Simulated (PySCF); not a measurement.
Input file:

```
{"job": {"kind": "uv", "xc": "wB97X-D", "basis": "def2-SVPD", "ip": true, "dynamic": true}, "charge": 0, "multiplicity": 1}
C      2.809682     0.053446     0.644933
C      1.822144    -0.122415    -0.034905
C      0.617649    -0.309659    -0.862043
C     -0.395139    -1.255932    -0.186848
C     -1.161729    -0.469302     0.884210
Si    -1.325976     1.244845     0.102381
N     -0.103298     0.931212    -1.104199
H      3.685122     0.209451     1.247891
H      0.940492    -0.759192    -1.819336
H     -1.091082    -1.599464    -0.968822
H      0.114020    -2.142775     0.219942
H     -2.113642    -0.949316     1.153256
H     -0.562181    -0.381194     1.805208
H     -1.020235     2.366982     1.047941
H     -2.662356     1.542851    -0.504033
H      0.416632     1.641718    -1.604195
```

Command:

```sh
OMP_NUM_THREADS=1 python probes_run.py task.json out
```

Geometry: PBE0-D3(BJ)/def2-SVP.

Method: wB97X-D/def2-SVPD, SCF density, gas phase in PySCF.

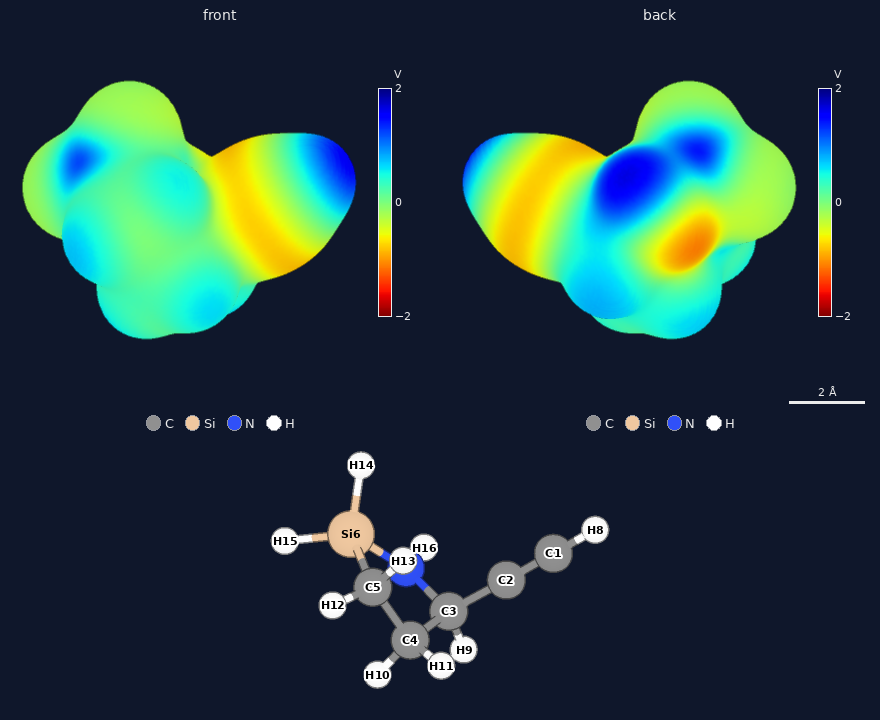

C5H9NSi. The electrostatic potential painted on the density surface at 0.002 e/bohr³, seen from the front and from behind; red is negative and blue positive. The bare structure is drawn below in the same view.

### Describe the electrostatic potential map.

The most negative region (about −1.1 V) lies over N7, the most positive (about +1.6 V) over H8 and H16. N7 is a likely acceptor of a hydrogen bond.

### How polar is the molecule by this calculation?

Its dipole moment is 0.46 D.

Run time: the TDDFT wB97X-D/def2-SVPD run behind this (16 atoms in its input) took 8.8 min (wall time) on one thread of Arm Neoverse N1, with a peak memory of 1 GiB. The host was shared with other jobs.
